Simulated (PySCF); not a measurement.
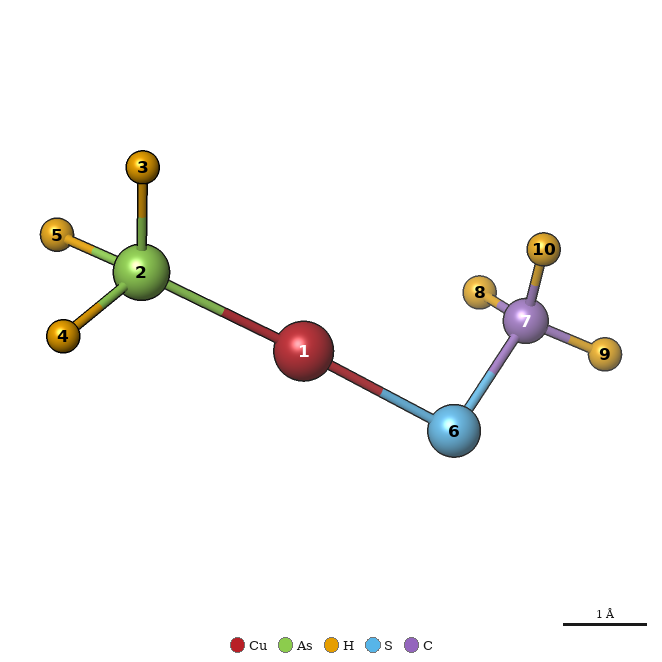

Orthographic view. Depth is shown by fading: the farther an atom, the more it takes the colour of the background. Charge 0, singlet. Computed geometry: PBE0-D3(BJ)/def2-SVP optimisation. No frequency run is at hand to confirm it as a minimum.

Give the geometry as a Z-matrix, atoms in numerical order, with these reference atoms: 2 to 1; 3 to 2, 1; 4 to 2, 3, 1; 5 to 2, 4, 3; 6 to 1, 4, 2; 7 to 6, 1, 4; 8 to 7, 6, 1; 9 to 7, 8, 6; 10 to 7, 9, 8.

```
Cu 
As   1   2.294
H    2   1.512   1   120.3
H    2   1.511   3    97.0   1   130.9
H    2   1.513   4    97.0   3   -97.8
S    1   2.150   4   154.5   2   179.8
C    6   1.828   1   102.3   4  -175.0
H    7   1.101   6   112.4   1   -61.6
H    7   1.100   8   107.7   6   118.5
H    7   1.100   9   107.7   8  -117.1
```

The PBE0-D3(BJ)/def2-SVP geometry optimisation behind this (10 atoms in its input) took 63 s (wall time) on one thread of Arm Neoverse V1, with a peak memory of 0.51 GiB. The host was shared with other jobs.
